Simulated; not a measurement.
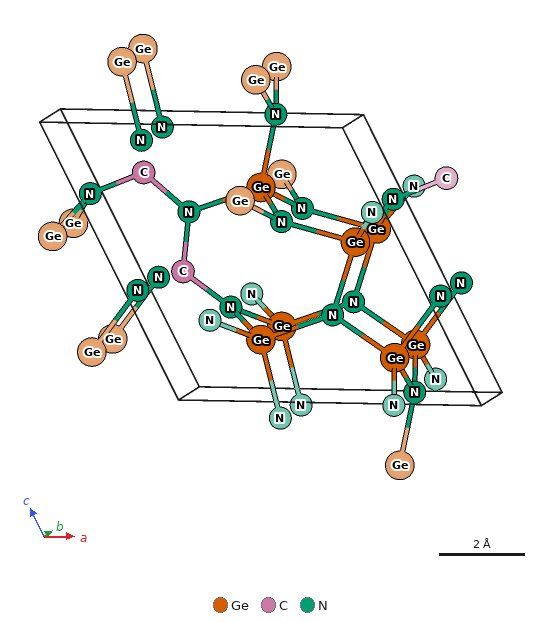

Figure 1. The structure (ball-and-stick view of the cell of the calculation, set on other vectors, seen at an oblique angle; neighbours outside the cell are drawn fainter). An atom can appear more than once, as a periodic image.

**Dielectric-response calculation of Ge₂CN₄**

- system: Ge₂CN₄ (Pm, 14 atoms in the cell)
- method: DFT, r2SCAN, plane waves, PAW, no spin polarisation

The structure was built on a prototype by a generator; it need not be a known phase. The geometry comes from this level: r2SCAN.

### Input
```yaml
crystal:
  lattice:
    - [7.688018072, 0.0, -0.0461851873]
    - [0.0, 2.9236823969, 0.0]
    - [-3.8841505907, 0.0, 6.2917401645]
  atoms:
    - { symbol: Ge, position: [0.5830726418, 0.5, 0.8300728002] }
    - { symbol: Ge, position: [0.8527662933, 0.0, 0.2671714562] }
    - { symbol: Ge, position: [0.7910808498, 0.0, 0.6227473109] }
    - { symbol: C, position: [0.2169243394, 0.5, 0.4174159422] }
    - { symbol: C, position: [0.1832984261, 0.5, 0.7407131295] }
    - { symbol: Ge, position: [0.3753709373, 0.0, 0.1503609322] }
    - { symbol: "N", position: [0.3025731384, 0.5, 0.643019502] }
    - { symbol: "N", position: [0.6556015721, 0.0, 0.3360928641] }
    - { symbol: "N", position: [0.7546735497, 0.5, 0.734885746] }
    - { symbol: "N", position: [0.640741712, 0.0, 0.9855560307] }
    - { symbol: "N", position: [0.0468022076, 0.0, 0.6513982132] }
    - { symbol: "N", position: [1.004234906, 0.5, 0.2850915917] }
    - { symbol: "N", position: [0.3091951352, 0.0, 0.3682134885] }
    - { symbol: "N", position: [0.2836642911, 0.5, -0.0327390073] }
kpoints:
  mp_grid: { grid: [4, 8, 4] }
hamiltonian:
  xc: r2scan
scf:
  occupations: { method: fixed }
dielectric: {}
```

### Log
```
Engine: dft, x86_64-unknown-linux-gnu
Pseudopotentials: kind: paw
Pseudopotential: Ge, paw, valence charge 14, recommended cutoff 500 eV (meta_gga), Ge.paw
Pseudopotential: C, paw, valence charge 4, recommended cutoff 500 eV (meta_gga), C.paw
Pseudopotential: N, paw, valence charge 5, recommended cutoff 500 eV (meta_gga), N.paw
Functional definition: r2SCAN
  parameter k0 = 0.174
  parameter k1 = 0.065
  parameter a1 = 4.9479
  exchange = r2scan_x(k0 = k0, k1 = k1, a1 = a1)
  correlation = r2scan_c
Crystal: 14 atoms, lattice volume = 140.897 Å³
Basis set: ecut = 500 eV, 3591 PW (Γ), exchange–correlation on 240×96×216 points (64 copies of the dense FFT grid, shifted against one another)
Bands: 66, of which v1, the nominal top of the filled ones, is band 52 counted from 1 (51 counted from 0)
Symmetry: 2 space group operations
k-points: 68 of 128 (irreducible under 1 space group operation, time reversal used)
Non-local potential: Ge, projectors of the file, l = 0: 2, l = 1: 2, l = 2: 3, l = 3: 1
Non-local potential: C, projectors of the file, l = 0: 2, l = 1: 2, l = 2: 1
Non-local potential: N, projectors of the file, l = 0: 2, l = 1: 2, l = 2: 1
PAW form: soft (Blöchl's): semilocal exchange-correlation on the pseudo side does not see the compensation charge
PAW frozen core: Ge, regenerated for the run's functional (the file was generated under x = pbe(κ = 0.804, μ = 0.2195149727645171), c = pbe(β = 0.06672455060314922))
PAW frozen core: C, regenerated for the run's functional (the file was generated under x = pbe(κ = 0.804, μ = 0.2195149727645171), c = pbe(β = 0.06672455060314922))
PAW frozen core: N, regenerated for the run's functional (the file was generated under x = pbe(κ = 0.804, μ = 0.2195149727645171), c = pbe(β = 0.06672455060314922))
PAW one-centre angular grid: Ge, 590 points (default); XC on 160 Gauss nodes
PAW one-centre angular grid: C, 302 points (default); XC on 239 of its mesh's 2573 points in the sphere
PAW one-centre angular grid: N, 302 points (default); XC on 160 Gauss nodes
Initial density: superposition of atomic densities (neutral atoms: chi_scale 0, normalization atom), corrected by the library's trained network
Initial wavefunctions: pseudopotential atomic-orbital guess
Functional: x = r2scan, c = r2scan; τ floored in thin density (d = 2e-4 eV/Å³)
SCF iter   1: F=—  HF=-20788.174444 eV  |F-HF|=—  |Δ(HF+E_count)|=         —  Δρ=1.38e-2  dr2=2.24e-1  dr2_τ=1.28e0  ethr=1.77e-3  ⟨swp⟩=5.0  Hψ=15069  notcnv=0  defer=806
preconditioner: auto → Resta (q_TF=auto, 2.594 Å⁻¹)  ε∞=3.3  [insulator: Δε(μ)=1.705 eV  Ē_g=21.255 eV  n_scr=38 (ndim 8)  ℏωp=31.9 eV  f_vac=0.048  ε∞_Penn≈3.3]
SCF iter   2: F=—  HF=-20788.382242 eV  |F-HF|=—  |Δ(HF+E_count)|=   2.08e-1  Δρ=6.45e-3  dr2=3.49e-2  dr2_τ=3.22e-3  ethr=2.15e-4  ⟨swp⟩=2.2  Hψ=8588  notcnv=0  defer=814
SCF iter   3: F=—  HF=-20788.379232 eV  |F-HF|=—  |Δ(HF+E_count)|=   3.01e-3  Δρ=2.58e-3  dr2=4.30e-3  dr2_τ=3.36e-4  ethr=3.36e-5  ⟨swp⟩=2.0  Hψ=5774  notcnv=0  defer=816
SCF iter   4: F=—  HF=-20788.379373 eV  |F-HF|=—  |Δ(HF+E_count)|=   1.41e-4  Δρ=6.77e-4  dr2=5.72e-4  dr2_τ=1.28e-4  ethr=4.14e-6  ⟨swp⟩=2.1  Hψ=7071  notcnv=0  defer=816
SCF iter   5: F=—  HF=-20788.379327 eV  |F-HF|=—  |Δ(HF+E_count)|=   4.61e-5  Δρ=1.89e-4  dr2=3.36e-5  dr2_τ=3.84e-6  ethr=5.50e-7  ⟨swp⟩=2.0  Hψ=5952  notcnv=0  defer=814
SCF iter   6: F=—  HF=-20788.379280 eV  |F-HF|=—  |Δ(HF+E_count)|=   4.68e-5  Δρ=8.98e-5  dr2=1.00e-5  dr2_τ=1.62e-6  ethr=3.23e-8  ⟨swp⟩=2.0  Hψ=7406  notcnv=0  defer=541
SCF iter   7: F=—  HF=-20788.379465 eV  |F-HF|=—  |Δ(HF+E_count)|=   1.86e-4  Δρ=2.02e-5  dr2=4.00e-7  dr2_τ=4.65e-8  ethr=9.63e-9  ⟨swp⟩=2.0  Hψ=7453  notcnv=0  defer=520
SCF iter   8: F=—  HF=-20788.379466 eV  |F-HF|=—  |Δ(HF+E_count)|=   2.90e-7  Δρ=6.47e-6  dr2=4.85e-8  dr2_τ=4.91e-9  ethr=3.85e-10  ⟨swp⟩=2.0  Hψ=7508  notcnv=0  defer=520
SCF iter   9: F=—  HF=-20788.379466 eV  |F-HF|=—  |Δ(HF+E_count)|=   2.65e-8  Δρ=2.31e-6  dr2=7.36e-9  dr2_τ=9.16e-10  ethr=4.66e-11  ⟨swp⟩=2.0  Hψ=7508  notcnv=0  defer=520
SCF iter  10: F=—  HF=-20788.379466 eV  |F-HF|=—  |Δ(HF+E_count)|=   1.45e-9  Δρ=1.07e-6  dr2=1.58e-9  dr2_τ=2.73e-10  ethr=7.08e-12  ⟨swp⟩=2.0  Hψ=7508  notcnv=0  defer=520
SCF iter  11: F=—  HF=-20788.379466 eV  |F-HF|=—  |Δ(HF+E_count)|=  1.78e-10  Δρ=3.28e-7  dr2=1.28e-10  dr2_τ=1.21e-11  ethr=1.52e-12  ⟨swp⟩=2.0  Hψ=5907  notcnv=0  defer=520
SCF iter  12: F=-20788.379466 eV  HF=-20788.379466 eV  |F-HF|=2.55e-11  |Δ(HF+E_count)|=  1.02e-10  Δρ=1.64e-7  dr2=4.02e-11  dr2_τ=4.73e-12  ethr=1.00e-12  ⟨swp⟩=11.9  Hψ=16209  notcnv=0
SCF 1 converged in 12 iterations: F = -20788.379466 eV  dr2 = 4.02e-11
  greatest PAW one-centre occupation: 0.999 electrons in one spin orbital (limit 2), on the Ge atom at site 1 (counted from 0), in its partial waves of l = 2
the response reads at least the filled bands of the reference SCF and the lowest empty band at each k-point, and that SCF's band table does not vouch for those bands. The notice of the band table in this run's record says why
NSCF: frozen V_eff on 1 k-points
NSCF: frozen V_eff on 1 k-points
DFPT response loops at Γ: preconditioner auto → Resta (q_TF=auto, 2.594 Å⁻¹)  ε∞=6.3 (no band partly filled); β = 1.00, the filter's whole step (`scf.mixing.beta` (0.50) is not read by the response loops at its default; to damp them type it under 1.00, their step now; it binds the ground state too); Broyden in place of MSR1
── the response to a field inside a basis, on 8×16×6 k-points: an SCF that follows is theirs, and a resumed run solves both again ──
Bands: 53, of which v1, the nominal top of the filled ones, is band 52 counted from 1 (51 counted from 0)
k-points: 192 of 768 (time reversal used)
Initial density: handed on by an earlier stage of this run
Initial wavefunctions: pseudopotential atomic-orbital guess (no wavefunctions were taken with the density)
Eigensolver: Dense (192 Hₖ)
SCF iter   1: F=—  HF=-20788.047405 eV  |F-HF|=—  |Δ(HF+E_count)|=         —  Δρ=8.47e-4  dr2=2.36e-4  dr2_τ=1.70e-4  ethr=1.00e-1
preconditioner: auto → Resta (q_TF=auto, 2.594 Å⁻¹)  ε∞=4.2  [insulator: Δε(μ)=1.665 eV  Ē_g=17.777 eV  n_scr=38 (ndim 8)  ℏωp=31.9 eV  f_vac=0.049  ε∞_Penn≈4.2]
SCF iter   2: F=—  HF=-20788.047730 eV  |F-HF|=—  |Δ(HF+E_count)|=   3.24e-4  Δρ=4.67e-4  dr2=7.46e-5  dr2_τ=2.54e-5  ethr=2.27e-7
SCF iter   3: F=—  HF=-20788.047855 eV  |F-HF|=—  |Δ(HF+E_count)|=   1.25e-4  Δρ=8.79e-5  dr2=5.80e-6  dr2_τ=8.02e-7  ethr=7.17e-8
SCF iter   4: F=—  HF=-20788.047855 eV  |F-HF|=—  |Δ(HF+E_count)|=   6.26e-7  Δρ=2.18e-5  dr2=5.85e-7  dr2_τ=5.51e-8  ethr=5.58e-9
SCF iter   5: F=-20788.047856 eV  HF=-20788.047856 eV  |F-HF|=1.06e-8  |Δ(HF+E_count)|=   3.02e-7  Δρ=6.70e-6  dr2=8.18e-8  dr2_τ=8.89e-9  ethr=5.63e-10
SCF 1 converged in 5 iterations: F = -20788.047856 eV  dr2 = 8.18e-8
  greatest PAW one-centre occupation: 0.998 electrons in one spin orbital (limit 2), on the Ge atom at site 1 (counted from 0), in its partial waves of l = 2
DFPT response loops at Γ: preconditioner auto → Resta (q_TF=auto, 2.594 Å⁻¹)  ε∞=6.0 (no band partly filled); β = 1.00, the filter's whole step (`scf.mixing.beta` (0.50) is not read by the response loops at its default; to damp them type it under 1.00, their step now; it binds the ground state too); Broyden in place of MSR1
SCF converged after 12 iterations
Free energy (F): -20788.379466 eV
Harris-Foulkes:  -20788.379466 eV  (|F-HF|=2.55e-11)
Internal energy: -20788.379466 eV  (E = F + TS)
E sigma→0 (E₀):  -20788.379466 eV
Fermi energy:    9.545254 eV
--- Per-component energies (eV) ---
  E_band       = -527.782160
  E_kinetic    = 1678.328783
  E_local      = -11639.275360  (includes V_loc(G=0)·N_el)
  E_nonlocal   = 2115.484888
  E_hartree    = 4917.343356
  E_xc         = -843.975111
  E_vxc        = -1074.134221  (∫ρ·V_xc dr)
  E_paw        = -9388.154881  (= ΣΔE_a)
  E_vpaw       = -1504.277843  (= ΣTr[D̂ρ^β])
  E_aug_tail   = 0.000247  (compensation charges beyond the density's cutoff)
  E_vtau       = 61.404550  (kinetic-family band-sum trace: ∫τ·v_τ [+ j·A + Jᵃ·Aᵃ] dr)
  E_ewald      = -7623.502261
  E_core_change = -4.629127  (= ΣΔE_core)
  E_smearing   = -0.000000  (= −TS)
  E_closure    = 0.000000  (closes the sum)
  Σ components = -20788.379466   (vs F -20788.379466, Δ=0.00e0)
--- Band table (eV; the first three rows and the last of 68) ---
  k-point 0: bands = ["-16.0604", "-15.8987", "-15.8688", "-15.8066", "-15.7586", "-15.7544", "-15.6510", "-15.5785", "-15.5507", "-15.5315", "-15.4932", "-15.4777", "-15.4479", "-15.4152", "-15.3833", "-15.3806", "-15.3751", "-15.2627", "-15.2437", "-15.2075", "-11.7675", "-9.9272", "-8.7386", "-8.2169", "-7.5347", "-7.1961", "-6.3716", "-5.2073", "-1.5297", "-0.6485", "-0.2372", "0.7437", "1.3909", "2.9889", "3.1354", "3.4139", "4.3031", "4.5207", "5.0875", "5.6136", "5.9090", "6.3011", "6.8129", "6.9983", "7.2888", "7.9256", "8.1445", "8.6143", "9.0229", "9.1871", "9.2460", "9.5188", "11.0691", "11.4308", "13.4029", "14.2094", "14.7903", "15.1033", "16.0966", "16.1634", "16.3416", "16.7364", "16.8654", "17.4994", "18.0044", "19.0146"]
  k-point 1: bands = ["-16.0604", "-15.8987", "-15.8687", "-15.8066", "-15.7587", "-15.7535", "-15.6544", "-15.5729", "-15.5527", "-15.5312", "-15.4947", "-15.4792", "-15.4457", "-15.4126", "-15.3902", "-15.3817", "-15.3712", "-15.2626", "-15.2431", "-15.2075", "-11.7138", "-10.0685", "-8.7233", "-8.4233", "-7.5485", "-6.7725", "-6.0919", "-5.3865", "-2.2700", "-0.9809", "0.1603", "1.0428", "1.5704", "2.9686", "3.1759", "3.6875", "4.2426", "4.7185", "5.0158", "5.8959", "6.0258", "6.1212", "6.6148", "7.0445", "7.4897", "7.5243", "7.9625", "8.2961", "8.7725", "9.1778", "9.2458", "9.5259", "11.1774", "11.5077", "13.7711", "14.3435", "14.7251", "15.2821", "15.6859", "16.2168", "16.2857", "16.9509", "16.9521", "17.5638", "18.0686", "18.7340"]
  k-point 2: bands = ["-16.0605", "-15.8987", "-15.8686", "-15.8066", "-15.7589", "-15.7525", "-15.6575", "-15.5659", "-15.5562", "-15.5310", "-15.4961", "-15.4807", "-15.4434", "-15.4101", "-15.3949", "-15.3829", "-15.3694", "-15.2626", "-15.2425", "-15.2075", "-11.6531", "-10.2058", "-8.7808", "-8.4931", "-7.5421", "-6.2452", "-5.9303", "-5.6078", "-2.7902", "-1.2985", "0.2290", "1.2536", "1.9846", "2.9576", "3.2210", "4.0982", "4.1780", "4.3141", "5.4724", "5.8797", "6.1969", "6.3537", "6.4934", "6.8807", "7.0949", "7.5432", "7.6823", "8.1439", "8.4648", "9.1975", "9.2348", "9.5446", "11.2514", "11.5620", "14.2168", "14.5681", "14.6291", "15.4051", "15.4778", "16.0697", "16.2041", "16.9026", "17.0311", "17.8357", "18.0112", "18.9735"]
  k-point 67: bands = ["-16.0365", "-15.8861", "-15.8535", "-15.8506", "-15.7427", "-15.6908", "-15.6895", "-15.6187", "-15.5204", "-15.5177", "-15.5120", "-15.4555", "-15.4025", "-15.3985", "-15.3851", "-15.3329", "-15.3102", "-15.2946", "-15.2628", "-15.2255", "-10.3851", "-8.5047", "-7.0892", "-7.0192", "-6.1645", "-6.0928", "-5.8446", "-4.9780", "-2.9243", "-1.3600", "-0.5763", "0.0589", "0.2274", "0.8669", "0.9759", "1.8158", "2.4480", "3.2705", "3.5223", "3.9623", "4.2407", "4.7169", "5.1048", "6.0028", "6.0883", "7.2838", "7.4087", "7.9736", "8.0216", "8.1640", "8.3630", "9.1051", "12.9942", "13.8459", "14.3696", "15.0624", "15.6913", "15.8424", "16.0938", "16.5413", "16.6624", "16.8153", "17.7949", "18.1207", "18.3679", "18.6040"]
--- Dielectric response (ions clamped): 3 representative field directions + reference, inside a basis on a mesh of 768 k-points (Σ response iterations 18) ---
  ε∞ (high-frequency dielectric tensor):
        5.803532     0.000000    -0.167654
        0.000000     6.445930    -0.000000
       -0.167654    -0.000000     5.443993
  Born effective charges Z* (e; rows j = field, columns β = displacement):
    site 0:
         3.68851    0.00000    0.16699
         0.00000    3.41862   -0.00000
        -0.32494   -0.00000    3.27907
    site 1:
         3.48127    0.00000    0.06687
        -0.00000    3.15633   -0.00000
         0.62648   -0.00000    4.56456
    site 2:
         3.38593    0.00000   -0.22079
        -0.00000    3.17168   -0.00000
         0.27806   -0.00000    3.00880
    site 3:
         2.52662   -0.00000    0.44084
         0.00000    3.59205   -0.00000
        -0.42165   -0.00000    2.51965
    site 4:
         2.48149    0.00000   -0.49313
         0.00000    3.38345   -0.00000
        -0.77742   -0.00000    3.05456
    site 5:
         3.92018    0.00000   -0.24352
         0.00000    3.01545   -0.00000
        -0.23945   -0.00000    3.91233
    site 6:
        -3.03226   -0.00000    0.93126
        -0.00000   -0.79994    0.00000
         0.36332    0.00000   -3.15839
    site 7:
        -3.22652    0.00000   -0.22792
         0.00000   -1.72810    0.00000
        -0.29442    0.00000   -2.88631
    site 8:
        -2.86738   -0.00000    0.67658
        -0.00000   -2.74570    0.00000
         0.78871    0.00000   -1.91920
    site 9:
        -1.79308    0.00000    0.03314
         0.00000   -2.75193    0.00000
        -0.06736    0.00000   -3.09172
    site 10:
        -2.05382   -0.00000   -0.28639
        -0.00000   -3.81919    0.00000
        -0.11876    0.00000   -1.78058
    site 11:
        -2.96244    0.00000   -1.22764
         0.00000   -2.18222    0.00000
        -0.57957    0.00000   -2.03295
    site 12:
        -2.09973   -0.00000    0.37385
        -0.00000   -3.51015    0.00000
         0.43280    0.00000   -1.34685
    site 13:
        -1.44877    0.00000    0.00987
        -0.00000   -2.20034    0.00000
         0.33421    0.00000   -4.12298
  Z* charge neutrality: 1.962e-2 e pre-enforcement
  solved inside a basis spanned on kpoints, on 8×16×6 k-points, its susceptibility summed on 8×18×8: ε∞ is read to err by 3.7e-2, Z* by 2.9e-2 e (field_mesh: kpoints solves on kpoints); Z* is corrected for what the basis lacks
```

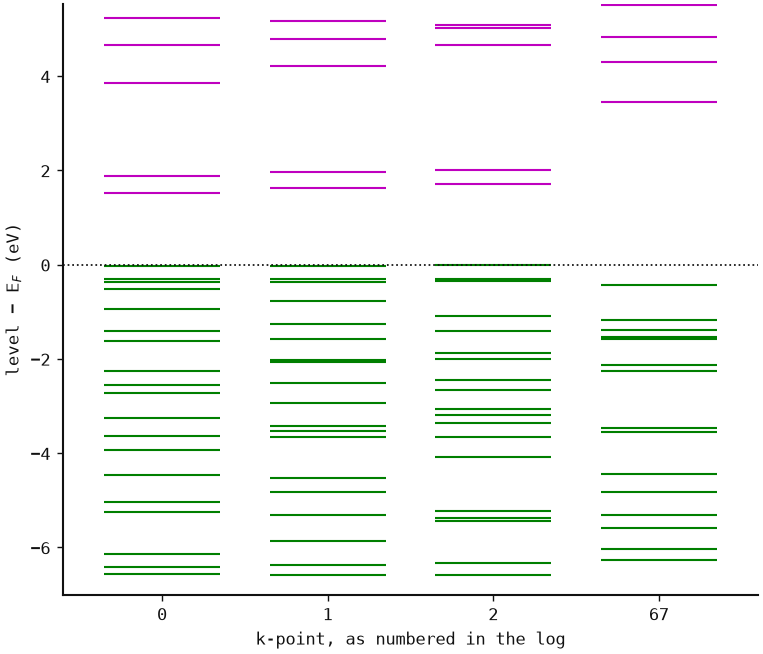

Figure 2. Kohn–Sham levels near the Fermi level (dotted) at the few k-points that the log prints; levels within 0.02 eV of each other stand side by side. Among these points the highest filled and lowest empty levels are 1.52 eV apart, which is the gap on the mesh.

### Results in brief

| quantity | value |
| --- | --- |
| outcome | converged |
| space group (tolerance 0.01 Å) | Pm (6) |
| electrons treated | 104 |
| free energy | −20788.3795 eV |
| Fermi energy | 9.545 eV |
| gap on the k-point mesh | 1.52 eV |
| ε∞ (xx, yy, zz) | 5.80, 6.45, 5.44 |
| Born charges (mean of the diagonal) | Ge2 (3.73 e); Ge6 (3.62 e); Ge1 (3.46 e); Ge3 (3.19 e); C5 (2.97 e); C4 (2.88 e), among others |
| hardware | 1 × NVIDIA H100 80GB HBM3, 2 threads of AMD EPYC (Zen 3), 1656 GiB of memory available, shared host |
| wall time | 4.8 min (CPU time 5.9 min) |
| peak memory | 8.3 GiB |
